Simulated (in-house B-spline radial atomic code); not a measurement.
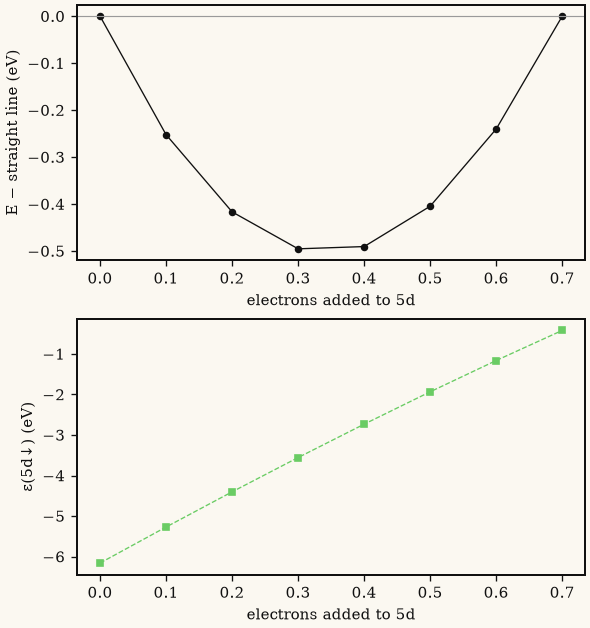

Computed with an in-house B-spline radial code: scalar-relativistic (spin-free one-electron X2C) PBEsol, spin-polarised, spherical fractional occupations, Fermi nucleus, basis-set limit. The occupation of the 5d shell is varied from Ir ([Xe] 4f14 5d7 6s2 (high spin)) to Ir with charge -0.7 ([Xe] 4f14 5d7.7 6s2 (5d: 5 up, 2.7 down)), with spherical fractional occupations. The plot shows the total energy less the straight line between the end points, and the eigenvalue of 5d↓.

Describe the curve.

The curve is convex (below the straight line), with the largest deviation among the points computed, −0.50 eV, at 0.3. The eigenvalue, which is the slope of the energy (Janak's theorem), moves from −6.16 eV at 0 to −0.420 eV at 0.7. Convexity is the mark of the delocalisation error, which puts fractional charges too low; for p, d and f shells the spherical spreading of the fraction adds to it. One end point is itself fractional, so the deviation from the line between whole numbers would be larger.

Timing: 8 timed runs behind this took 0.28 to 0.4 s of wall time each (median 0.28 s), on one thread (processor not recorded).
